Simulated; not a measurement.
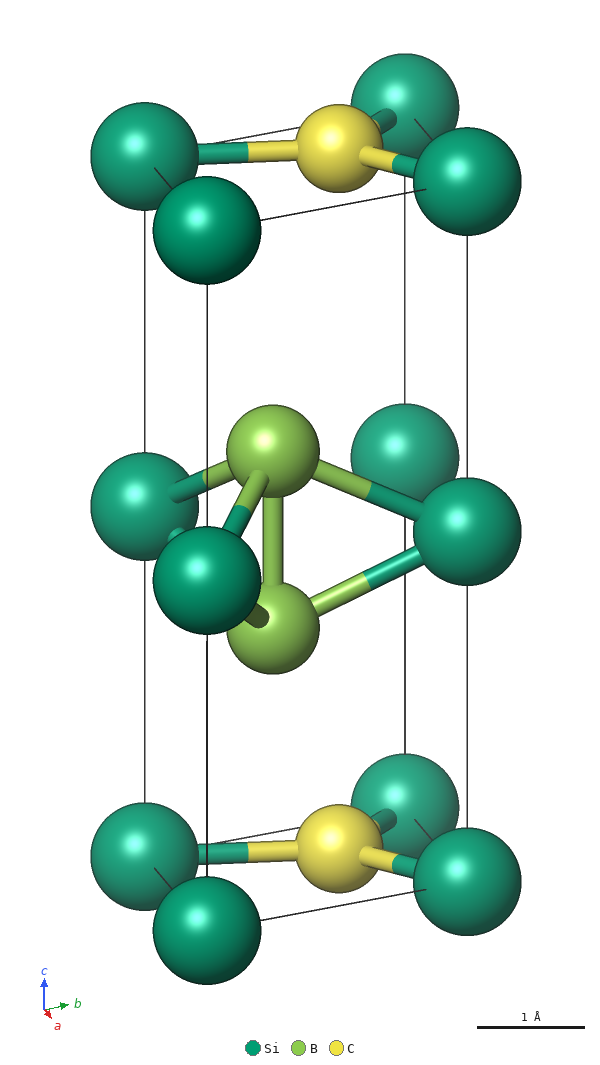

Ball-and-stick representation of a periodic structure, projected slightly off an axis. Atoms at the boundary of the conventional unit cell (the box) are drawn once for each face, edge or corner they touch. Cell: a = 3.20 Å, b = 3.20 Å, c = 6.71 Å, α = 90.00°, β = 90.00°, γ = 120.00°.

It goes back to a random cell made by a generator, so it need not be a real form of the compound. Earlier steps of the study may have refined or changed the cell and positions. It was run through an electronic-structure code as a DFT input.

Q: Caption:

A: It has the composition Si₂B₂C. Space group: P-6m2 (No. 187). Lattice: primitive hexagonal. Atoms per cell: 5 (2 Si, 2 B, 1 C). The B atoms are each bonded to three Si and one B (about 2.0 Å to Si, 1.7 Å to B). C is linked to three Si in a trigonal planar arrangement at about 1.8 Å. Si takes two kinds of site: 1b with six B at about 2.0 Å; 1a with three C in a trigonal planar arrangement at about 1.8 Å. The bonds build SiB2 and SiC layers parallel to (001).

Level of theory and settings: unnamed code, DFT PBE, scalar-relativistic, plane waves, PAW, a kinetic-energy cutoff of 420 eV, Brillouin-zone sampling on a 12×12×6 mesh, Gaussian smearing of 0.1 eV, no spin polarisation.

Q: Predict the gap.

A: A metal: bands cross the Fermi level.

Q: What are the atomic charges by Bader's partition?

A: Si +2.11 to +2.56 e; B -1.14 e; C -2.39 e.

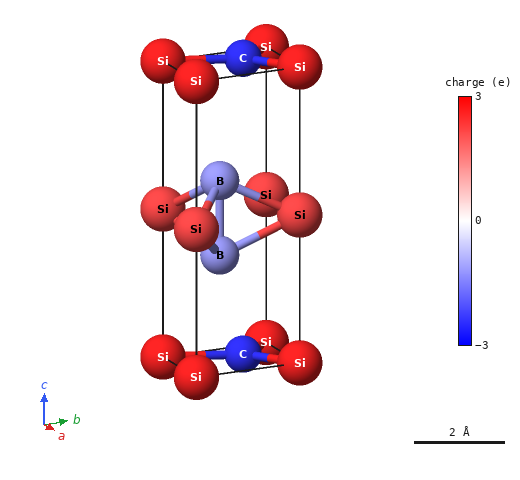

The atoms coloured by those charges. The run's cell of 5 atoms is drawn.

Q: Do the forces and the stress vanish for this geometry?

A: Yes. All forces vanish to within 0.01 eV/Å. The pressure is 0.0 GPa, close to zero.

The PBE single point behind this (5 atoms in its input) took 89 s (wall time) on one thread of Arm Neoverse V1, with a peak memory of 0.39 GiB. The command was `dft run input.yaml --threads 1 --pin off --max-ram 2560MiB --backend cpu --events-out ev --progress --plain --runs-dir out`. The host was shared, and the program was a development build.
